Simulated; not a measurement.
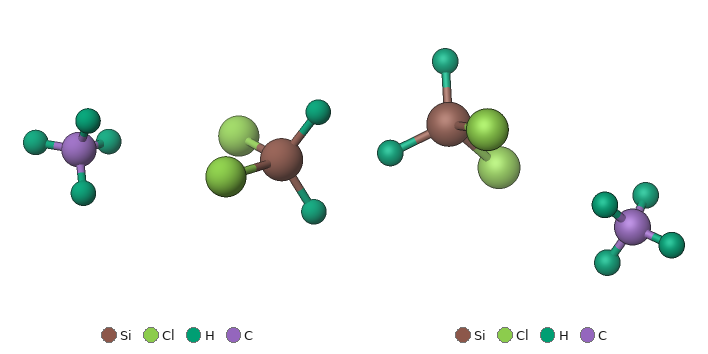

Two views of one molecule.

The computed structure is the end point of a PBE0-D4/def2-TZVP optimisation. No frequency run is at hand to confirm it as a minimum.

**Which formula does it have?**

CH6Cl2Si, 10 atoms: 1 carbon, 6 hydrogen, 2 chlorine and 1 silicon. Judged by distances it falls into 2 fragments: Cl2H2Si, CH4.

**Count the bonded pairs by element.**

4 C–H, 2 Cl–Si, 2 Si–H. Sticks follow a distance rule.

A run of the PBE0-D4/def2-TZVP calculation behind this (10 atoms in its input) took 49 s of wall time on 4 threads of Arm Neoverse V1. The host was shared, so the time is rough. The program was a development build.
